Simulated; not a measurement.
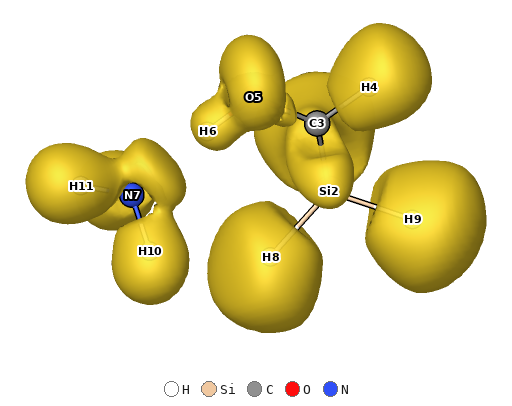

NH$_{3}$···CH$_{4}$OSi. Isosurface of the ELF at 0.8 (yellow), seen at an oblique angle. Only the valence region is drawn (cores and ρ < 0.01 e/Å³ removed).

The product side of a reaction path; geometry: PBE0-D4/def2-TZVP.

These are results of RKS PBE0-D4/def2-TZVPP, not measurements.

The calculation's input:

```
crystal:
  periodic: [false, false, false]
  atoms:
    - {symbol: H, position_ang: [-2.157486, 0.050679, -0.219318]}
    - {symbol: Si, position_ang: [0.969634, -1.511429, 0.488031]}
    - {symbol: C, position_ang: [1.481290, -0.180309, -0.561905]}
    - {symbol: H, position_ang: [2.495322, -0.266484, -0.960582]}
    - {symbol: O, position_ang: [0.813364, 0.783104, -1.169505]}
    - {symbol: H, position_ang: [-0.104147, 0.865493, -0.778270]}
    - {symbol: N, position_ang: [-1.651228, 0.908497, -0.033057]}
    - {symbol: H, position_ang: [-0.217574, -1.255880, 1.351491]}
    - {symbol: H, position_ang: [2.132760, -2.046664, 1.235384]}
    - {symbol: H, position_ang: [-1.525410, 0.970183, 0.970602]}
    - {symbol: H, position_ang: [-2.236424, 1.682810, -0.322671]}
basis:
  gaussian: {orbitals: def2-TZVPP}
hamiltonian: {xc: pbe0, dispersion: d4}
output: {orbitals: {seedname: orbitals}}
```

Run with:

```sh
dft run in.yaml --threads 4 --pin off --events-out ev --progress --plain --max-ram 9574MiB
```

> Where are the electrons localised?

The ELF exceeds this value in three regions around hydrogen nuclei, one joined region spread over several atoms (C, Si), in which their bonds and any lone pairs are merged, one joined region spread over several atoms (H, N), in which their bonds and any lone pairs are merged and one joined region spread over several atoms (H, O), in which their bonds and any lone pairs are merged. Profiles from the grid: N7···H6 (1.72 Å): the ELF dips to about 0.30 between them: by its geometry a hydrogen bond between the two molecules, with no shared pair. C–O (1.32 Å): the ELF peaks at about 0.90 between the atoms, as expected for a shared but strongly polarised pair.

Time and hardware: the PBE0-D4/def2-TZVPP run behind this (11 atoms in its input) took 4.2 s of wall time on 4 threads of Intel Xeon at 2.5 GHz. The host was shared, so the time is rough. The program was a development build.
